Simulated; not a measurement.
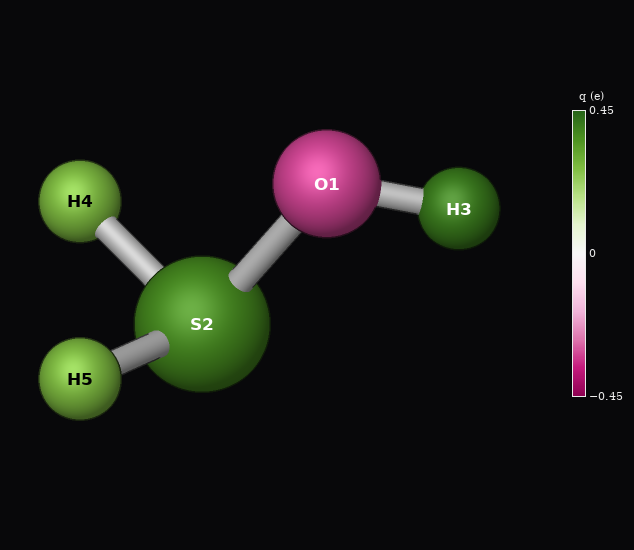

Atoms are coloured by their Mulliken charges. State: charge +1, singlet. The computed structure is the end point of a PBE0-D4/def2-TZVP optimisation. No frequency run is at hand to confirm it as a minimum. Level of theory: RKS PBE0-D4/def2-TZVP.

> Which atom carries the highest charge (most positive or least negative)?

H3 (0.40 e).

> And the lowest?

O1 (−0.32 e).

List the Mulliken charges.

```json
{"atom": "O1", "value (e)": "−0.32"}
{"atom": "S2", "value (e)": "0.38"}
{"atom": "H3", "value (e)": "0.40"}
{"atom": "H4", "value (e)": "0.27"}
{"atom": "H5", "value (e)": "0.27"}
```

Mulliken values depend strongly on the basis set and can even reverse the polarity of a bond.

Run time: a run of the PBE0-D4/def2-TZVP relaxation behind this (5 atoms in its input) took 13 s on 2 threads of AMD EPYC. The host was shared, so the time is rough. The program was a development build.
